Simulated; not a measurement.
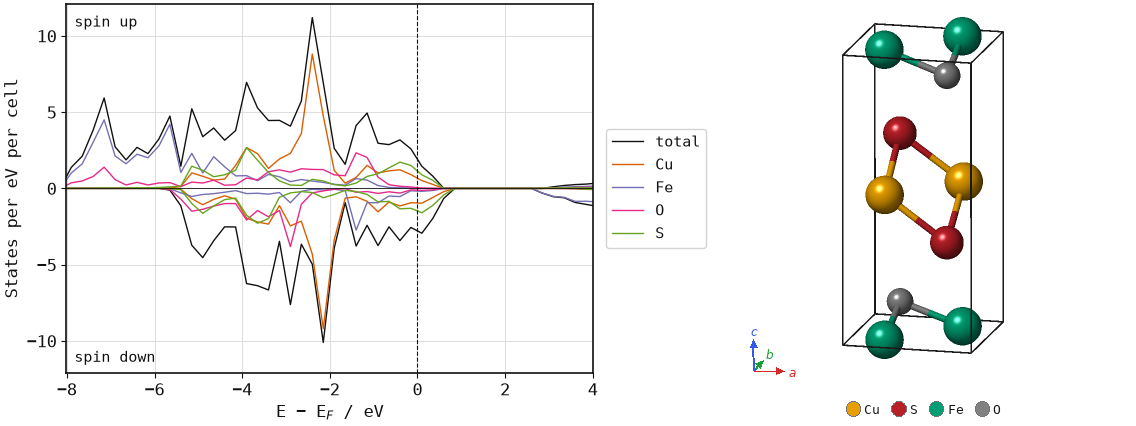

Density of states, beside the structure. Energies are counted from the Fermi level. The partial curves are projected on Löwdin-orthogonalised atomic shells. Spin-down states are drawn negative.

The material is FeCuSO, space group P1, 8 atoms in the cell.

Level of theory: DFT with r2SCAN, PAW plane waves, Ueff = 5.37 eV on Fe d; Ueff = 2.08 eV on O p, spin-polarised, 5×5×2 k mesh, Fermi-Dirac smearing of 0.1 eV.

Q: Metal or insulator, and how many states lie at the Fermi level?

A: It is a metal. The density of states at the Fermi level is about 4.8 per eV and cell (mean within 0.25 eV), or 0.6 per atom.

Q: How spin-polarised are the states at the Fermi level?

A: At the Fermi level spin up gives about 2 and spin down about 2.8 states per eV, a polarisation (up − down)/(up + down) of about −0.2.

Q: What carries the states at the Fermi level?

A: By projected weight, the states within 0.3 eV of the Fermi level are S (55 %) and Cu (35 %).

Q: Is the cell magnetic? Give the net moment.

A: The two spin channels differ: the cell has a net moment of 8.7 μB, with spin up in the majority.

This magnetic state lies 14 meV an atom above the lowest one found.

The run behind this (8 atoms in its input) took 6.6 min of wall time on one thread (processor not recorded). The program was a development build.
